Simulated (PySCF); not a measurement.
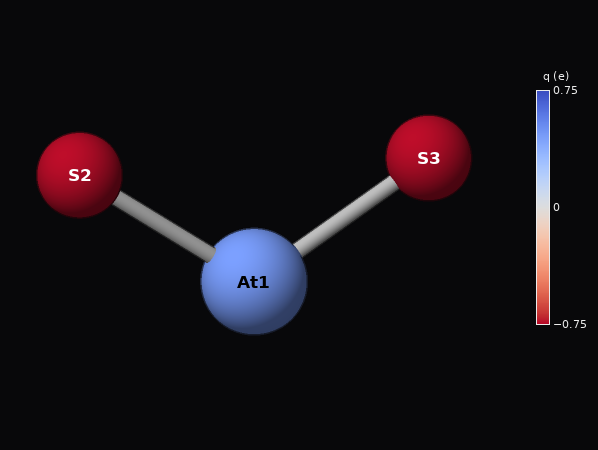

Atoms are coloured by their atomic polar tensor charges. State: charge −1, singlet. The computed structure is the end point of a PBE0/def2-TZVPD with core potentials optimisation. Properties computed with RKS-based PBE0, At def2-TZVPD with ECP60, S def2-TZVPD; scalar-relativistic core potentials; density fitting (PySCF 2.14.0).

Give the atomic polar tensor charges atom by atom.

```csv
atom,value (e)
At1,0.47
S2,−0.73
S3,−0.73
```

Time and hardware: the PySCF run behind this (3 atoms in its input) took 39 s (wall time) on 4 threads (processor not recorded).
